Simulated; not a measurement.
# H2NOPSi: what the fields show

Input

```
crystal:
  periodic: [false, false, false]
  atoms:
    - {symbol: "N", position_ang: [-2.621578, -0.207292, 0.631799]}
    - {symbol: O, position_ang: [-1.981498, -1.055246, 2.820199]}
    - {symbol: P, position_ang: [-3.365390, -0.704034, 1.942647]}
    - {symbol: Si, position_ang: [-1.075231, -0.529025, 1.428525]}
    - {symbol: H, position_ang: [-0.237879, 0.660296, 1.730395]}
    - {symbol: H, position_ang: [-0.260552, -1.628399, 0.850214]}
basis:
  gaussian:
    orbitals: def2-TZVPD
hamiltonian:
  xc: {name: PBE0}
output: {forces: true, orbitals: {seedname: orbitals}}
```

Launched as:

```sh
dft run input.yaml --threads 1 --pin off --max-ram 2610MiB --events-out events.jsonl --progress --plain --runs-dir runs
```

Geometry: PBE0-D3(BJ)/def2-SVP.

These are results of isolated molecule in a Gaussian basis; Kohn-Sham density functional theory, functional PBE0, not measurements.

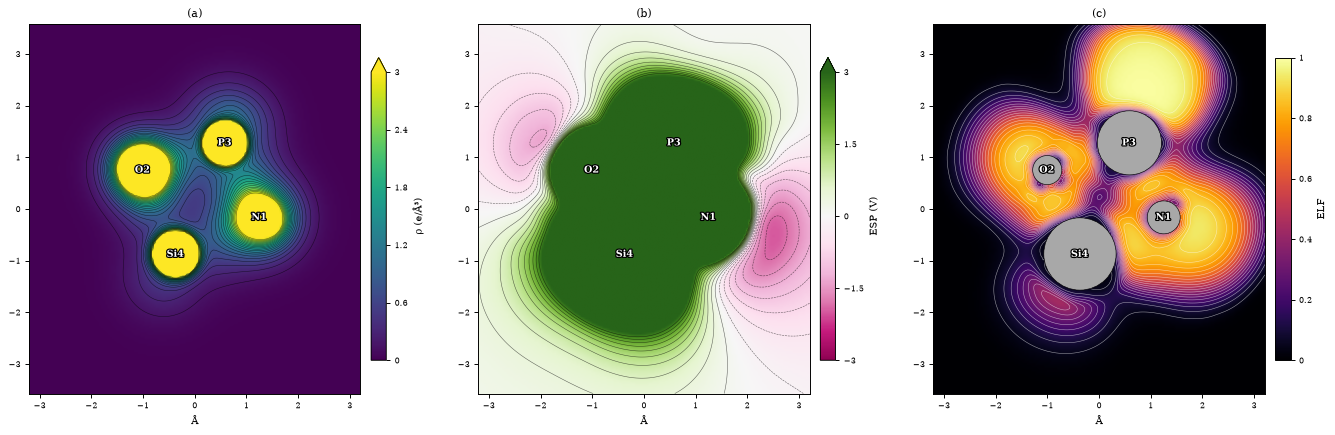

Figure 1. (a) electron density; (b) molecular electrostatic potential; (c) electron localisation function on the plane of atoms O2, P3 and Si4. Grey discs cover the atomic cores in the ELF map.

**Interpret the plot.**

Atoms in the plane: N, O, P and Si. P–N (1.59 Å): ρ is about 1.7 e/Å³ halfway; the ELF peaks at about 0.85 between the atoms, as expected for a polar covalent bond. P–O (1.68 Å): ρ at the midpoint is about 1.3 e/Å³; the ELF peaks at about 0.85 between the atoms (a polar covalent bond). Si–O (1.74 Å): the density is about 1 e/Å³ at the midpoint; the ELF peaks at about 0.85 between the atoms (a polar covalent bond). Si–N (1.77 Å): ρ at the midpoint is about 1.1 e/Å³; the ELF peaks at about 0.90 between the atoms: a polar covalent bond. Si–P (2.35 Å): the density is about 0.55 e/Å³ at the midpoint; the ELF is about 0.25 at the midpoint. The ELF also peaks beside N1, O2 and P3, away from the bonds: lone-pair regions. In this plane, outside the dense part of the molecule, the potential is most negative (−2.0 V) near N1.

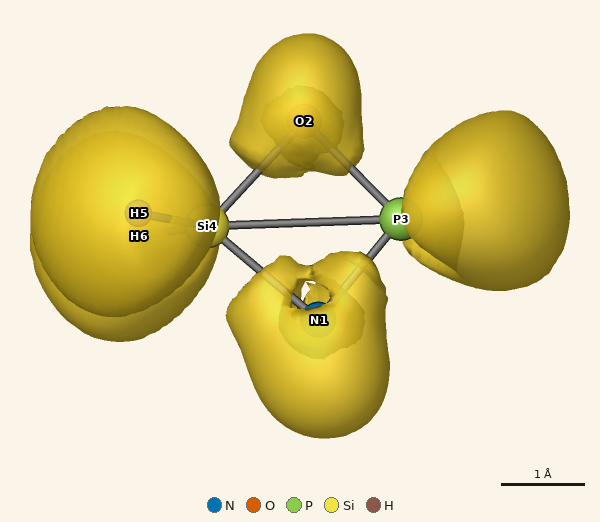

Figure 2. Isosurface of the electron localisation function at 0.75 (yellow), seen from one side. Only the valence region is drawn (cores and ρ < 0.01 e/Å³ removed).

**Describe the localisation domains.**

The ELF exceeds this value in two regions around hydrogen nuclei, one region on N in which the atom's valence shell and bonds are merged, one region on O in which the atom's valence shell and bonds are merged and one lobe on P, pointing away from the bonds (lone pairs).

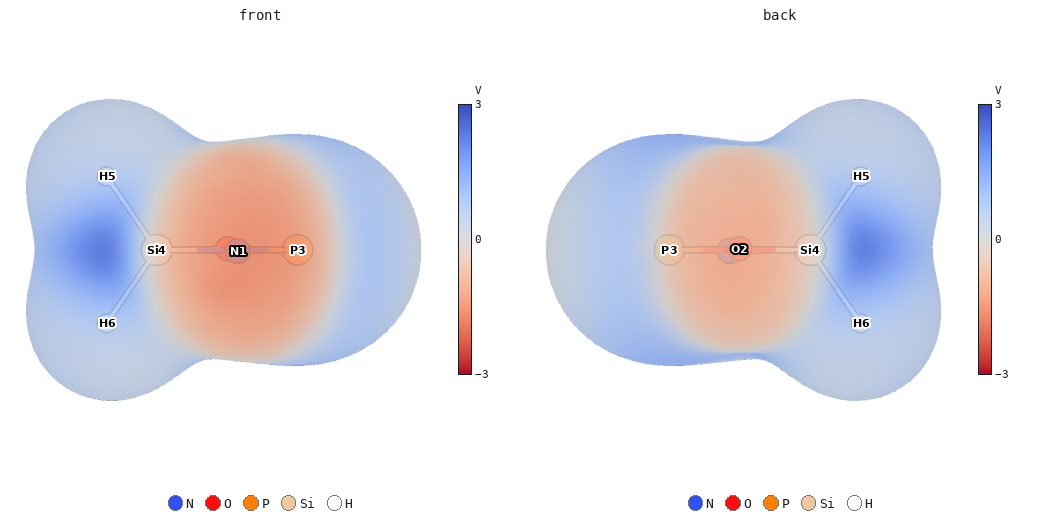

Figure 3. The electrostatic potential painted on the density surface at 0.002 e/bohr³, seen from the front and from behind; red is negative and blue positive.

**Describe the electrostatic potential map.**

The most negative region (about −1.6 V) lies over N1, the most positive (about +2.1 V) over Si4. N1 is a likely acceptor of a hydrogen bond.

**What dipole moment does the calculation give?**

Its dipole moment is 0.90 D.

The run behind this (6 atoms in its input) took 17 s of wall time on one thread of AMD EPYC (Zen 3). The host was shared, and the program was a development build.
